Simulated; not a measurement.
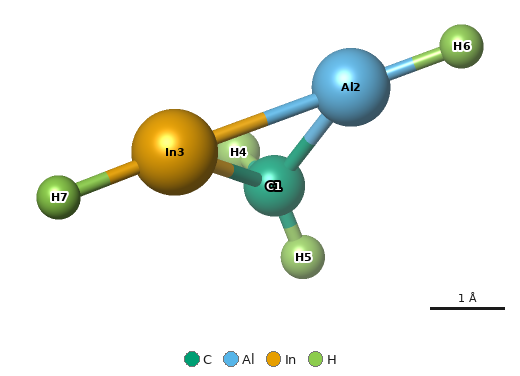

Fig. 1: The structure (ball-and-stick view, seen at a tilt; atoms are numbered from 1 in the order of the input). Sticks mark near contacts. Bond lengths as drawn: Al–C 1.98 Å, Al–H 1.60 Å, Al–In 2.65 Å, C–H 1.08 to 1.10 Å, C–In 2.24 Å and H–In 1.77 Å.

## CH₄AlIn (charge +1): single-point calculation

- system: CH₄AlIn, charge +1, multiplicity 2
- method: HF/3-21G, UHF

The geometry was optimised with HF/3-21G.

Input:
```yaml
crystal:
  periodic: [false, false, false]
  atoms:
    - {symbol: C, position_ang: [-0.529198, 0.041608, -0.642486]}
    - {symbol: Al, position_ang: [-0.297888, 1.020610, 1.063943]}
    - {symbol: In, position_ang: [1.235140, -0.985903, 0.272182]}
    - {symbol: H, position_ang: [-1.343689, -0.692319, -0.571056]}
    - {symbol: H, position_ang: [-0.586637, 0.522229, -1.612790]}
    - {symbol: H, position_ang: [-0.783208, 2.383242, 1.749575]}
    - {symbol: H, position_ang: [2.305380, -2.289468, -0.259369]}
basis:
  gaussian:
    orbitals: 3-21G.json
magnetization:
  spin_polarized: true
  initial_magnetization: 1
hamiltonian:
  xc: hf
total_charge: 1
```

Launch command:
```bash
dft run job.yaml --threads 1 --pin off --max-ram 3480MiB --events-out events.jsonl --progress --plain --runs-dir runs
```

Log:
```
Functional definition: HF
  name "HF"
  exchange = exact_x
  correlation = 0
750 factors; integrals over basis functions are off by at most 1.0e-3 eV
mean field evaluation 1: about -163135.2761 eV, gradient 3.2e1 eV
mean field evaluation 2: about -163135.2870 eV, gradient 3.2e1 eV
mean field evaluation 4: about -163141.4295 eV, gradient 2.2e0 eV
mean field evaluation 8: about -163141.5845 eV, gradient 2.0e-1 eV
mean field evaluation 16: about -163137.4141 eV, gradient 1.5e1 eV
mean field evaluation 32: about -163140.1781 eV, gradient 5.7e0 eV
mean field evaluation 64: about -163139.6521 eV, gradient 5.5e0 eV
mean field -163141.59119877 eV, -5995.3428952128 hartree, gradient 2.5e-5 eV, S^2 0.779922; 0 other end points of the search recorded, 0 dependent functions left out
reference -163141.59119877 eV, -5995.3428952128 hartree; 36, 35 occupied and 27, 28 virtual orbitals, 750 factors
Total energy: -163141.59119877 eV, -5995.3428952128 hartree
```

Key numbers:

- outcome: converged
- total energy: −5995.342895 hartree
- basis functions: 63
- ⟨S²⟩: 0.780
- SCF solution under orbital rotations: stable
- hardware: 1 thread of Intel Xeon @ 2.90GHz (Ice Lake), 64 GiB of memory available, shared host
- wall time: 2.8 s
- peak memory: 0.18 GiB
